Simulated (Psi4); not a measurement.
## Single-point calculation, with input and output: BHO2

- system: BHO2, SMILES O=BO
- method: TPSSh/cc-pVTZ, RKS (Psi4 1.11)

The geometry comes from this level: PBE0-D4/def2-TZVP.

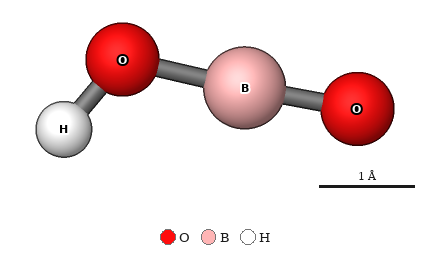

The structure (ball-and-stick view, seen on its broad side). Bond lengths as drawn: B–O 1.21 to 1.32 Å and H–O 0.96 Å.

Input (bho2.py)
```python
import psi4

psi4.set_memory('1600 MB')
psi4.set_num_threads(1)
psi4.set_output_file('output.dat', False)

m = psi4.geometry("""
0 1
O     -1.555100     0.523500     0.428500
B     -0.423900     0.132000     0.248600
O      0.816700    -0.302000     0.108600
H      1.162300    -0.353500    -0.785700
units angstrom
symmetry c1
""")

psi4.set_options({
    'basis': 'cc-pVTZ',
    'scf_type': 'df',
    'scf_initial_accelerator': 'none',
})

result, w = psi4.energy("tpssh", return_wfn=True)
print(f'tpssh energy: {result:.10f} Eh')
```

Hardware: 1 thread of Intel Xeon @ 2.90GHz (Ice Lake), 192 GiB of memory available, shared host.

Run as:
```bash
python bho2.py
```

Output
```
Psi4 1.11 release

   => Loading Basis Set <=

    Name: CC-PVTZ
    Role: ORBITAL
    Keyword: BASIS

         ---------------------------------------------------------
                                   SCF
                              RKS Reference
                        1 Threads,   1525 MiB Core
         ---------------------------------------------------------

  ==> Geometry <==

    Molecular point group: c1
    Full point group: C1

    Geometry (in Angstrom), charge = 0, multiplicity = 1:

       Center              X                  Y                   Z               Mass
    ------------   -----------------  -----------------  -----------------  -----------------
         O           -1.207289231193     0.418065864451     0.189084827602    15.994914619570
         B           -0.076089231193     0.026565864451     0.009184827602    11.009305360000
         O            1.164510768807    -0.407434135549    -0.130815172398    15.994914619570
         H            1.510110768807    -0.458934135549    -1.025115172398     1.007825032230

  Running in c1 symmetry.

  Rotational constants: A =     25.46246  B =      0.31057  C =      0.30682 [cm^-1]
  Rotational constants: A = 763345.42928  B =   9310.56247  C =   9198.36950 [MHz]
  Nuclear repulsion =   54.005576575383920

  Charge       = 0
  Multiplicity = 1
  Electrons    = 22
  Nalpha       = 11
  Nbeta        = 11

  ==> Algorithm <==

  SCF Algorithm Type is DF.
  DIIS enabled.
  MOM disabled.
  Fractional occupation disabled.
  Guess Type is SAD.
  Energy threshold   = 1.00e-06
  Density threshold  = 1.00e-06
  Integral threshold = 1.00e-12

  ==> Primary Basis <==

  Basis Set: CC-PVTZ
    Blend: CC-PVTZ
    Number of shells: 36
    Number of basis functions: 104
    Number of Cartesian functions: 120
    Spherical Harmonics?: true
    Max angular momentum: 3

  ==> DFT Potential <==

   => LibXC <=

    Version 7.1.2

   => Composite Functional: TPSSH <=

    TPSSh Hyb-GGA Exchange-Correlation Functional

    Deriv               =              1
    GGA                 =           TRUE
    Meta                =           TRUE

    Exchange Hybrid     =           TRUE
    MP2 Hybrid          =          FALSE

   => Exchange Functionals <=

    0.9000   Tao, Perdew, Staroverov & Scuseria

   => Exact (HF) Exchange <=

    0.1000               HF

   => Correlation Functionals <=

    1.0000   Tao, Perdew, Staroverov & Scuseria

   => LibXC Density Thresholds  <==

    XC_HYB_MGGA_XC_TPSSH:  1.00E-15

   => Molecular Quadrature <=

    Radial Scheme          =       TREUTLER
    Pruning Scheme         =           NONE
    Nuclear Scheme         =       TREUTLER

    Blocking Scheme        =         OCTREE
    BS radius alpha        =              1
    Pruning alpha          =              1
    Radial Points          =             75
    Spherical Points       =            302
    Total Points           =          87519
    Total Blocks           =            708
    Max Points             =            256
    Max Functions          =            104
    Weights Tolerance      =       1.00E-15

   => Loading Basis Set <=

    Name: (CC-PVTZ AUX)
    Role: JKFIT
    Keyword: DF_BASIS_SCF

  ==> Integral Setup <==

  DFHelper Memory: AOs need 0.024 GiB; user supplied 0.560 GiB.
  SCF_SUBTYPE=INCORE selected. In-core MEM_DF algorithm will be used.
  Using in-core AOs.

  ==> MemDFJK: Density-Fitted J/K Matrices <==

    J tasked:                   Yes
    K tasked:                   Yes
    wK tasked:                   No
    Memory [MiB]:               573
    Algorithm:                 Core
    Schwarz Cutoff:           1E-12
    Mask sparsity (%):       0.0185
    Fitting Condition:        1E-10

   => Auxiliary Basis Set <=

  Basis Set: (CC-PVTZ AUX)
    Blend: CC-PVTZ-JKFIT
    Number of shells: 85
    Number of basis functions: 267
    Number of Cartesian functions: 323
    Spherical Harmonics?: true
    Max angular momentum: 4

  Cached 100.0% of DFT collocation blocks in 0.557 [GiB].

  Minimum eigenvalue in the overlap matrix is 9.5507869062E-04.
  Reciprocal condition number of the overlap matrix is 1.8089915131E-04.
    Using symmetric orthogonalization.

  ==> Pre-Iterations <==

  SCF Guess: Superposition of Atomic Densities via on-the-fly atomic UHF (no occupation information).

   -------------------------
    Irrep   Nso     Nmo
   -------------------------
     A        104     104
   -------------------------
    Total     104     104
   -------------------------

  ==> Iterations <==

                           Total Energy        Delta E     RMS |[F,P]|

   @DF-RKS iter SAD:  -175.36677009483438   -1.75367e+02   0.00000e+00
   @DF-RKS iter   1:  -175.72397774011850   -3.57208e-01   9.42761e-03 DIIS
   @DF-RKS iter   2:  -174.70591983044923    1.01806e+00   1.71946e-02 DIIS
   @DF-RKS iter   3:  -175.96958496253225   -1.26367e+00   4.26111e-03 DIIS
   @DF-RKS iter   4:  -176.04483116670363   -7.52462e-02   1.15192e-03 DIIS
   @DF-RKS iter   5:  -176.04908312367229   -4.25196e-03   3.16053e-04 DIIS
   @DF-RKS iter   6:  -176.04950129337163   -4.18170e-04   7.74652e-05 DIIS
   @DF-RKS iter   7:  -176.04952834503874   -2.70517e-05   9.35489e-06 DIIS
   @DF-RKS iter   8:  -176.04952866817487   -3.23136e-07   1.60158e-06 DIIS
   @DF-RKS iter   9:  -176.04952867768074   -9.50587e-09   2.77141e-07 DIIS
  Energy and wave function converged.

  ==> Post-Iterations <==

   Electrons on quadrature grid:
      Ntotal   =   22.0000017194 ; deviation = 1.719e-06

    Orbital Energies [Eh]
    ---------------------

    Doubly Occupied:

       1A    -19.127587     2A    -19.036369     3A     -6.745895
       4A     -1.067560     5A     -0.951055     6A     -0.599409
       7A     -0.439646     8A     -0.408628     9A     -0.384411
      10A     -0.320404    11A     -0.308845

    Virtual:

      12A     -0.018721    13A      0.039303    14A      0.063515
      15A      0.071254    16A      0.171701    17A      0.185690
      18A      0.210544    19A      0.275088    20A      0.340588
      21A      0.377445    22A      0.418985    23A      0.479480
      24A      0.572900    25A      0.611070    26A      0.640050
      27A      0.657812    28A      0.692066    29A      0.714955
      30A      0.721877    31A      0.769469    32A      0.854347
      33A      0.969219    34A      1.019094    35A      1.102559
      36A      1.181500    37A      1.235272    38A      1.268248
      39A      1.295115    40A      1.396085    41A      1.430866
      42A      1.473451    43A      1.617755    44A      1.624102
      45A      1.649204    46A      1.685175    47A      1.701377
      48A      1.733155    49A      1.796163    50A      1.880216
      51A      1.893683    52A      1.993853    53A      2.080570
      54A      2.212034    55A      2.235948    56A      2.345127
      57A      2.492473    58A      2.501556    59A      2.680951
      60A      2.704066    61A      2.784497    62A      2.908209
      63A      3.211381    64A      3.240615    65A      3.598029
      66A      3.704285    67A      3.747788    68A      3.777069
      69A      3.872055    70A      3.983009    71A      4.088011
      72A      4.215126    73A      4.422642    74A      4.444519
      75A      4.563566    76A      4.745014    77A      5.018613
      78A      5.215631    79A      5.217054    80A      5.301843
      81A      5.410091    82A      5.541212    83A      5.559872
      84A      5.700295    85A      5.770486    86A      5.891565
      87A      5.917648    88A      5.981132    89A      6.344381
      90A      6.366166    91A      6.494136    92A      6.534668
      93A      6.611085    94A      6.664015    95A      6.745019
      96A      6.806826    97A      6.890180    98A      6.918308
      99A      6.942796   100A      7.192457   101A      7.368814
     102A      7.899003   103A     11.442783   104A     12.183088

    Final Occupation by Irrep:
              A
    DOCC [    11 ]
    NA   [    11 ]
    NB   [    11 ]

  @DF-RKS Final Energy:  -176.04952867768074

   => Energetics <=

    Nuclear Repulsion Energy =             54.0055765753839196
    One-Electron Energy =                -347.9170916119515482
    Two-Electron Energy =                 137.4581730361097982
    DFT Exchange-Correlation Energy =     -19.5961866772229349
    Empirical Dispersion Energy =           0.0000000000000000
    VV10 Nonlocal Energy =                  0.0000000000000000
    Total Energy =                       -176.0495286776807404

Computation Completed

Properties will be evaluated at   0.000000,   0.000000,   0.000000 [a0]

Properties computed using the SCF density matrix

 Multipole Moments:

 ------------------------------------------------------------------------------------
     Multipole            Electronic (a.u.)      Nuclear  (a.u.)        Total (a.u.)
 ------------------------------------------------------------------------------------

 L = 1.  Multiply by 2.5417464519 to convert [e a0] to [Debye]
 Dipole X            :         -0.2760780            1.4880401            1.2119622
 Dipole Y            :          0.0828801           -0.4555203           -0.3726403
 Dipole Z            :          0.1998650           -0.9694934           -0.7696283
 Magnitude           :                                                    1.4832535

 ------------------------------------------------------------------------------------

	total time  =          9 seconds =       0.15 minutes
```

Standard output
```
tpssh energy: -176.0495286777 Eh
```

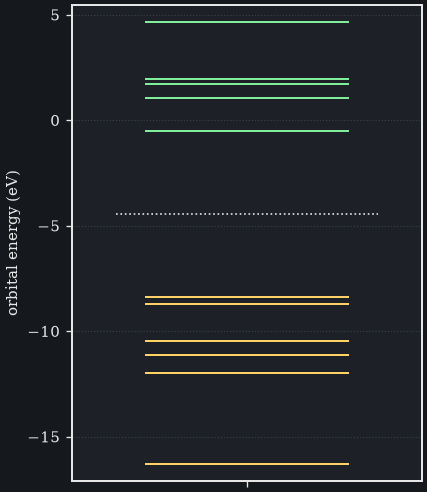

Orbital energies near the frontier; the dotted line parts filled from empty levels, and levels within 0.02 eV of each other stand side by side. Highest filled −8.40 eV, lowest empty −0.51 eV, 7.89 eV apart.

Summary

- outcome: converged
- total energy: −176.049529 hartree
- basis functions: 104
- HOMO: −8.40 eV
- LUMO: −0.51 eV
- dipole moment: 3.77 D
- wall time: 11 s
- peak memory: 0.78 GiB
